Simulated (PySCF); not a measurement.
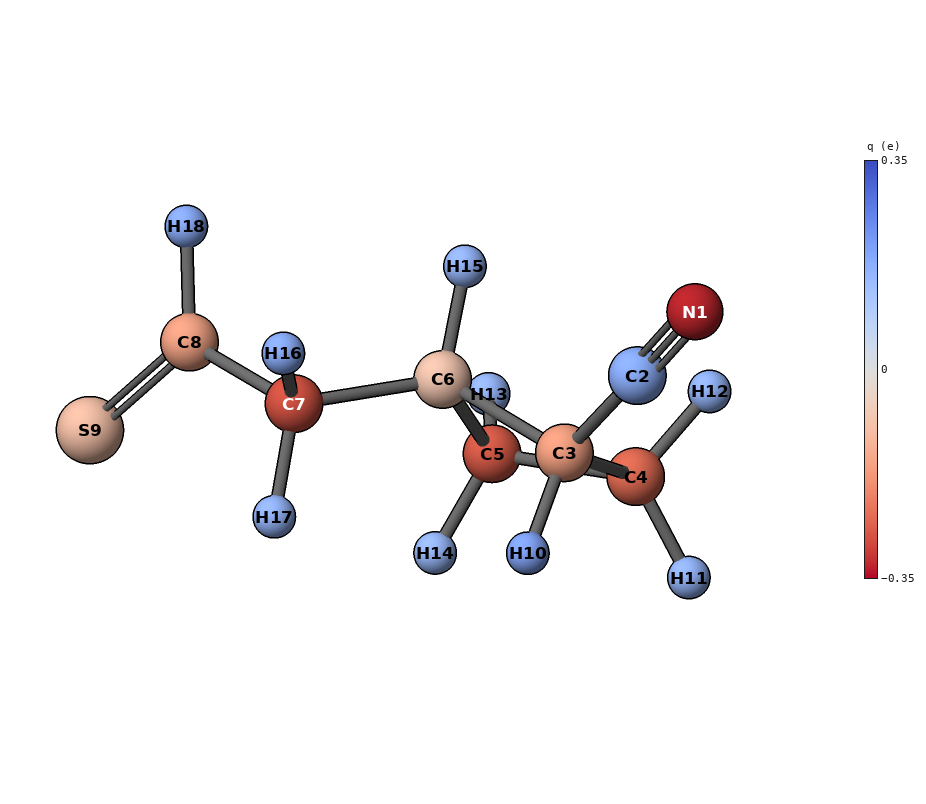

Atoms are coloured by their IAO charges. The geometry was computed by an optimisation with PBE0-D3(BJ)/def2-SVP. No frequency run is at hand to confirm it as a minimum. Properties computed with PBE0/pcSseg-1 in acetonitrile (IEF-PCM) (PySCF 2.14.0).

Give the IAO charges atom by atom.

```csv
atom,value (e)
N1,−0.33
C2,0.17
C3,−0.16
C4,−0.24
C5,−0.26
C6,−0.08
C7,−0.28
C8,−0.15
S9,−0.09
H10,0.19
H11,0.15
H12,0.15
H13,0.15
H14,0.14
H15,0.15
H16,0.17
H17,0.15
H18,0.17
```

Run time: the PBE0/pcSseg-1 NMR shielding run behind this (18 atoms in its input) took 57 s of wall time on one thread (processor not recorded).
